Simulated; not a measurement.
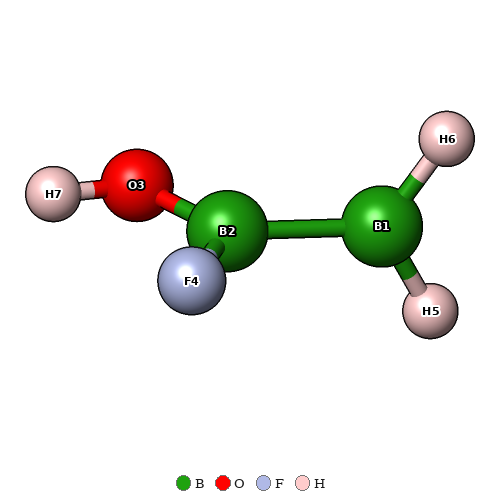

The system is B2FH3O, SMILES BB(O)F; the picture shows the reference structure. Coordinates scanned: (1) dihedral B1–B2–O3–H7; (2) dihedral H5–B1–B2–O3. Nothing is relaxed (all other coordinates rigid). The grid has 10 × 10 points; 98 points were computed and 2 follow by symmetry. Energies: kJ/mol, counted from the relaxed molecule at the same level. Method: RHF-MP2, frozen core/def2-TZVP.

Its coordinates:

```xyz
7

B    -0.7387    0.9795   -0.1549
B     0.2853   -0.3756   -0.1394
O     0.6954   -0.9344    1.0299
F     0.7107   -0.9222   -1.2968
H    -1.9249    0.8622   -0.1742
H    -0.3020    2.0888   -0.1572
H     1.2742   -1.6982    0.8927
```

Range: dihedral B1–B2–O3–H7 from −180 to 144°; dihedral H5–B1–B2–O3 from −180 to 144°.

What landscape does the calculation give?

The lowest grid point is at dihedral B1–B2–O3–H7 = −180°, dihedral H5–B1–B2–O3 = −108°, 1.3 kJ/mol from the relaxed molecule at the same level. The same energy is found at dihedral B1–B2–O3–H7 = −180°, dihedral H5–B1–B2–O3 = 72°. Some other grid points that lie below all their computed neighbours, which need not make them true minima: dihedral B1–B2–O3–H7 = 0°, dihedral H5–B1–B2–O3 = 72° (9.8 kJ/mol higher); dihedral B1–B2–O3–H7 = 0°, dihedral H5–B1–B2–O3 = −108° (9.9 kJ/mol higher). The highest grid point, dihedral B1–B2–O3–H7 = 72°, dihedral H5–B1–B2–O3 = −180°, lies 65.8 kJ/mol above the lowest.

```
dihedral H5–B1–B2–O3 ↓, dihedral B1–B2–O3–H7 →  −180  −144  −108   −72   −36     0    36    72   108   144
                                           144   9.3  23.9  55.4  61.0  35.1  16.5  28.4  56.5  58.8  29.1
                                           108   1.4  15.2  42.9  47.3  25.6  11.2  21.6  44.6  44.9  18.3
                                            72   1.3  18.1  44.8  44.5  21.6  11.1  25.5  47.1  42.8  15.2
                                            36   9.2  28.9  58.6  56.3  28.2  16.4  35.0  60.8  55.2  23.7
                                             0  14.3  32.7  65.8  67.1  36.9  19.8  37.0  67.1  65.6  32.6
                                           −36   9.3  24.0  55.5  61.1  35.2  16.6  28.5  56.6  58.8  29.0
                                           −72   1.4  15.3  43.1  47.4  25.7  11.3  21.7  44.7  45.0  18.2
                                          −108   1.3  18.1  44.8  44.6  21.7  11.2  25.6  47.2  42.9  15.2
                                          −144   9.2  28.9  58.6  56.4  28.3  16.5  35.1  60.9  55.3  23.8
                                          −180  14.3  32.6  65.7  67.0  36.9  19.8  37.0  67.1  65.7  32.7
```

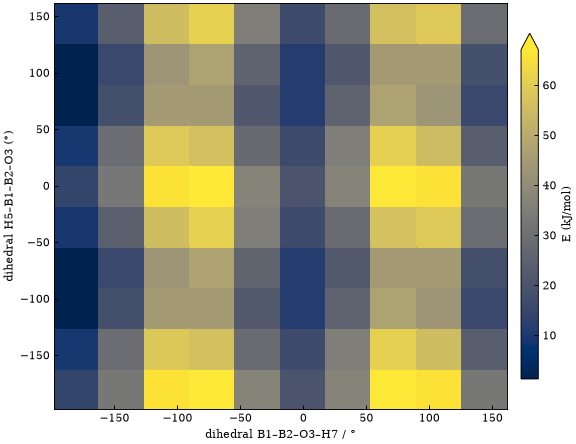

In the figure: one coloured cell a grid point, one colour for all values above the top of the scale.

Each point was launched as `dft run input.yaml --threads 1 --pin off --max-ram 2560MiB --backend cpu --events-out ev --progress --plain --runs-dir out`. Time for the 98 points that were run: 7.7 min on 1 thread of Arm Neoverse V2 (shared host).
